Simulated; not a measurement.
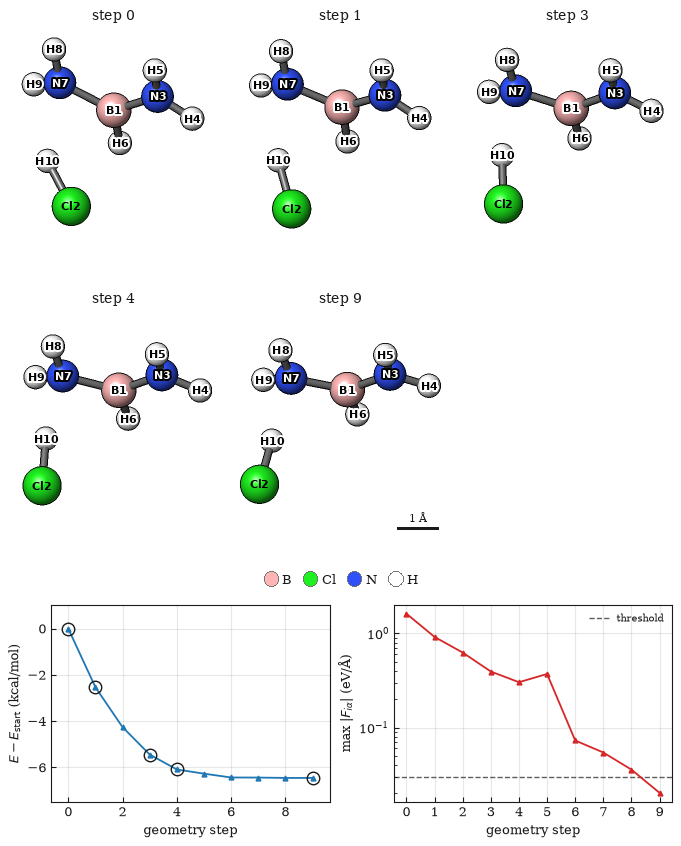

Frames of a relaxation of BN2H6Cl, marked on the history of the run. A ball-and-stick model, seen at a tilt.

The run was meant to prepare an end point of a later path (reaction) calculation, from a guessed geometry; whether the relaxed structure still is that end point isn't judged here.

Level of theory: RKS revPBE/def2-SVP. (no spin polarisation; force threshold 0.03 eV/Å; at most 50 steps)

What happens along the run?

After 9 geometry steps the energy has fallen by 6.45 kcal/mol. The largest force component goes from 1.6 to 0.02 eV/Å. Cl2 moves most after the best rigid fit: 0.99 Å. Largest moves by element: Cl 0.99 Å, H 0.53 Å, N 0.35 Å, B 0.20 Å. Some distances before and after: B1–N7 1.500 → 1.452 Å. From step 0 to 1: Cl2 moves most (0.20 Å), energy −2.53 kcal/mol. From step 1 to 3: Cl2 moves most (0.39 Å), energy −2.91 kcal/mol. From step 3 to 4: Cl2 moves most (0.20 Å), energy −0.65 kcal/mol. From step 4 to 9: Cl2 moves most (0.26 Å), energy −0.37 kcal/mol.

```csv
step,"E − E(0), kcal/mol","largest force component, eV/Å"
0,0.00,1.6209
1,-2.53,0.9179
2,-4.26,0.6264
3,-5.44,0.3938
4,-6.09,0.3031
5,-6.27,0.3709
6,-6.43,0.0728
7,-6.44,0.0543
8,-6.45,0.0357
9,-6.45,0.0202
```

Limits of the set-up: the start holds two separate molecules, 2.2 Å apart at their closest, whose relative position is a soft coordinate and is computed without a dispersion correction.

The revPBE/def2-SVP relaxation behind this (10 atoms in its input) needed 17 s of wall time on 2 threads of Arm Neoverse V1, with a peak memory of 0.12 GiB. Launch command: `dft run input.yaml --threads 2 --pin off --max-ram 3072MiB --backend cpu --events-out ev --progress --plain --runs-dir out`. The host was shared, so the time is rough. The program was a development build.
